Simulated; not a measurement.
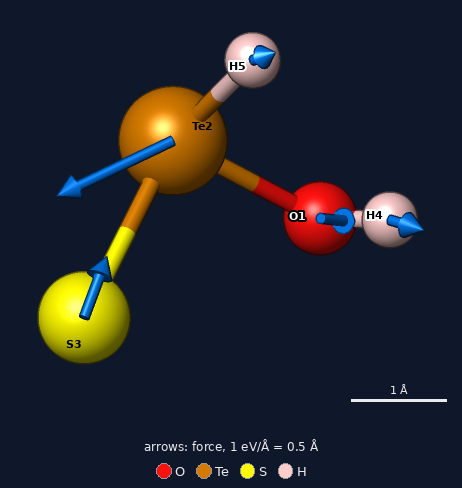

Starting geometry of H2TeSO with the computed forces as blue arrows. The picture is a ball-and-stick view, seen at a tilt.

All numbers below come from RKS PBE-D4/def2-SVP.

Input
```yaml
crystal:
  periodic: [false, false, false]
  atoms:
    - {symbol: O, position_ang: [-1.473829, -0.803742, 0.222600]}
    - {symbol: Te, position_ang: [-0.581062, 0.400623, -1.040120]}
    - {symbol: S, position_ang: [1.002101, 1.440458, 0.364341]}
    - {symbol: H, position_ang: [-0.968966, -1.620890, 0.279345]}
    - {symbol: H, position_ang: [0.288254, -0.771489, -1.892496]}
basis:
  gaussian: {orbitals: def2-SVP}
hamiltonian: {xc: pbe, dispersion: d4}
relax: {f_tol: 0.03, max_steps: 250}
```

Run as
```bash
dft run in.yaml --threads 2 --pin off --events-out ev --progress --plain --max-ram 4352MiB
```

Is this structure relaxed? If not, where do the atoms go?

It isn't relaxed: the largest force vector, on Te2, is 2.81 eV/Å. The final displacements have little in common with the starting forces (cosine between the two patterns 0.12). H4 moves most after the best rigid fit: 0.42 Å. Largest moves by element: H 0.42 Å, O 0.34 Å, S 0.16 Å, Te 0.06 Å. Near-neighbour distances that change, for instance: Te2–S3 2.358 → 2.264 Å, O1–Te2 1.960 → 2.037 Å, Te2–H5 1.690 → 1.736 Å, O1–H4 0.962 → 0.983 Å. Among the angles between lasting bonds that change: O1–Te2–S3 101.1° → 107.6°, O1–Te2–H5 97.6° → 93.3°, S3–Te2–H5 105.1° → 101.7°. Among other motions, groups turn about O1–Te2 by about 55°. After 7 accepted moves (8 points after the start) the energy has fallen by 0.303 eV. The largest force component goes from 2.5 to 0.014 eV/Å. The line search rejected the trial step at point 2 of the run, counted from 0. Cost: 12 s on 2 threads of Intel Xeon Platinum 8259CL @ 2.50GHz, with other jobs on the host.
